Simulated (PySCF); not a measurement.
B2H6O6: excited-state calculation

The run: excited-state calculation of B2H6O6. Method and program: TDDFT CAM-B3LYP/def2-SVPD, vertical, gas phase, core orbitals frozen in the response (PySCF 2.14.0).

The geometry comes from this level: PBE0-D3(BJ)/def2-SVP.

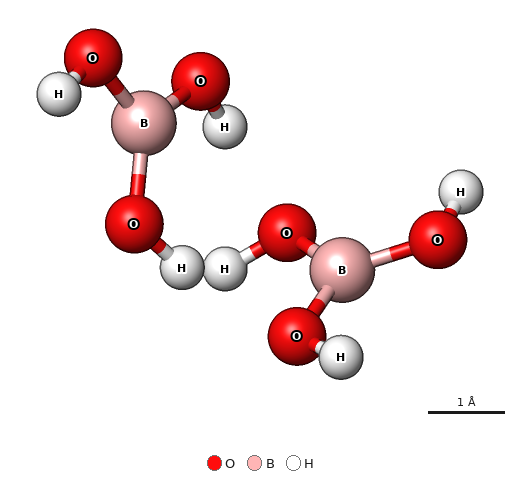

Figure 1. The structure (ball-and-stick view, seen at a tilt). Sticks are drawn by distance; a stretched bond gets none, so the picture shows separate pieces.

Input
```
{"job": {"kind": "uv", "xc": "CAM-B3LYP", "basis": "def2-SVPD", "nstates": 6, "ntriplets": 2, "ip": true}, "charge": 0, "multiplicity": 1}
O     -0.902098     0.084986    -1.624540
B     -1.102649    -1.055772    -0.892020
O     -0.038983    -1.898292    -0.696758
O     -2.310250    -1.311531    -0.341492
B      1.202192     1.036729     1.141999
O      1.742807     1.846607     2.096877
O      0.846955    -0.220349     1.541181
O      1.055030     1.539689    -0.124492
H     -1.698871     0.623098    -1.692742
H      0.709950    -1.687950    -1.265803
H     -2.323926    -2.129050     0.166604
H      1.907917     2.721258     1.734062
H      0.639644    -0.846530     0.838509
H      0.488222     1.034606    -0.723350
```

The first line tells a small driver script what to run in PySCF; the rest is the geometry in Å.

Launched with:
```bash
OMP_NUM_THREADS=1 python <driver script> task.json out
```

What the program printed
```
coarse grid: 12408 points
cycle   1  E = -504.0537747843  dE =  1.244e+00  |g| = 1.342e+00  |ddm| = 4.876e+00
cycle   2  E = -503.9680339755  dE =  8.574e-02  |g| = 1.559e+00  |ddm| = 2.993e+00
cycle   3  E = -504.3899459296  dE = -4.219e-01  |g| = 5.964e-02  |ddm| = 1.450e+00
cycle   4  E = -504.3904496234  dE = -5.037e-04  |g| = 3.589e-02  |ddm| = 9.321e-02
cycle   5  E = -504.3906563525  dE = -2.067e-04  |g| = 1.237e-02  |ddm| = 4.117e-02
cycle   6  E = -504.3906846740  dE = -2.832e-05  |g| = 1.349e-03  |ddm| = 1.143e-02
cycle   7  E = -504.3906849844  dE = -3.104e-07  |g| = 8.746e-04  |ddm| = 2.216e-03
final grid: 121896 points
cycle   8  E = -504.5014244010  dE = -6.033e-05  |g| = 3.520e-03  |ddm| = 6.709e-02
cycle   9  E = -504.5014245222  dE = -1.212e-07  |g| = 3.798e-03  |ddm| = 8.513e-03
cycle  10  E = -504.5014269708  dE = -2.449e-06  |g| = 2.656e-04  |ddm| = 3.417e-03
cycle  11  E = -504.5014269882  dE = -1.738e-08  |g| = 1.879e-04  |ddm| = 6.344e-04
cycle  12  E = -504.5014269946  dE = -6.375e-09  |g| = 2.869e-05  |ddm| = 1.636e-04
cycle  13  E = -504.5014269949  dE = -2.552e-10  |g| = 5.855e-06  |ddm| = 5.542e-05
```

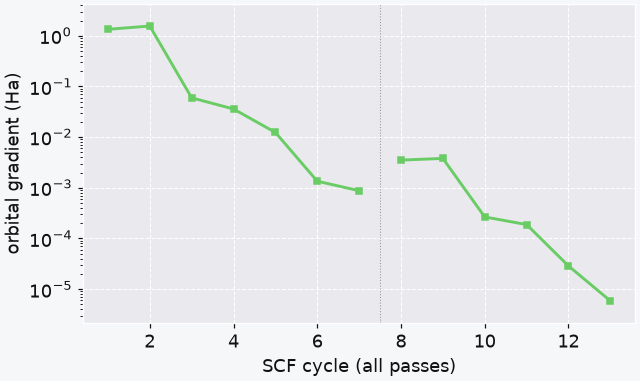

Figure 2. Convergence of the self-consistent field: orbital gradient against the SCF cycle. The dotted line marks the change from a coarse to the final integration grid. The first 7 cycles use a coarse grid, the final grid takes over at cycle 8, and the field converges after 13 cycles in all.

```
converged SCF energy = -504.5014269949

Static polarisability (au): isotropic 54.955, principal 48.778 54.392 61.694

Singlet excitations
state   eV       nm        f      main configurations
  1   7.8643    157.7   0.00358   H-1->L 0.48, H->L 0.16, H->L+1 0.14
  2   7.8772    157.4   0.00337   H->L 0.38, H-1->L 0.29, H->L+1 0.18
  3   8.2570    150.2   0.01315   H-2->L 0.73, H-2->L+1 0.10
  4   8.4627    146.5   0.00352   H-4->L 0.47, H-3->L 0.36
  5   8.6031    144.1   0.02005   H->L 0.24, H-5->L 0.18, H->L+1 0.17
  6   8.8130    140.7   0.02522   H-5->L 0.43, H->L 0.10

Triplet excitations (Tamm-Dancoff, eV): 7.6838 7.7216
Vertical ionisation energy (delta-SCF) = 11.5984 eV
Vertical electron affinity (delta-SCF) = -0.4816 eV
```

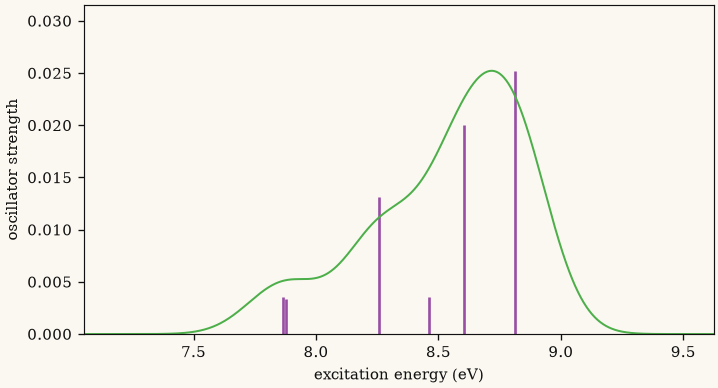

Figure 3. Computed excitations as sticks (degenerate states added up, dark ones marked on the axis), with a Gaussian envelope of 0.35 eV full width at half maximum, scaled to the tallest. Of the 6 states the lowest lies at 7.86 eV (f = 0.004); the strongest line is at 8.81 eV, or 141 nm (f = 0.025).

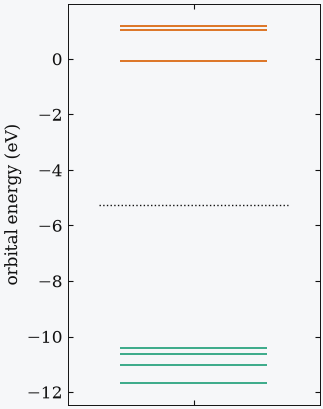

Figure 4. Orbital energies near the frontier; the dotted line parts filled from empty levels, and levels within 0.02 eV of each other stand side by side. Highest filled −10.43 eV, lowest empty −0.08 eV, 10.35 eV apart.

Results in brief

```tsv
quantity	value
outcome	converged
total energy	−504.501427 hartree
HOMO	−10.43 eV
LUMO	−0.08 eV
dipole moment	4.45 D
mean polarisability	54.96 a.u.
vertical ionisation energy	11.60 eV
vertical electron affinity	−0.48 eV
lowest singlet excitation	7.86 eV
hardware	1 CPU thread, shared host
wall time	6.6 min
peak memory	1.2 GiB
```

Hardware: one thread of Intel Xeon Platinum 8259CL. The machine was shared with other jobs.
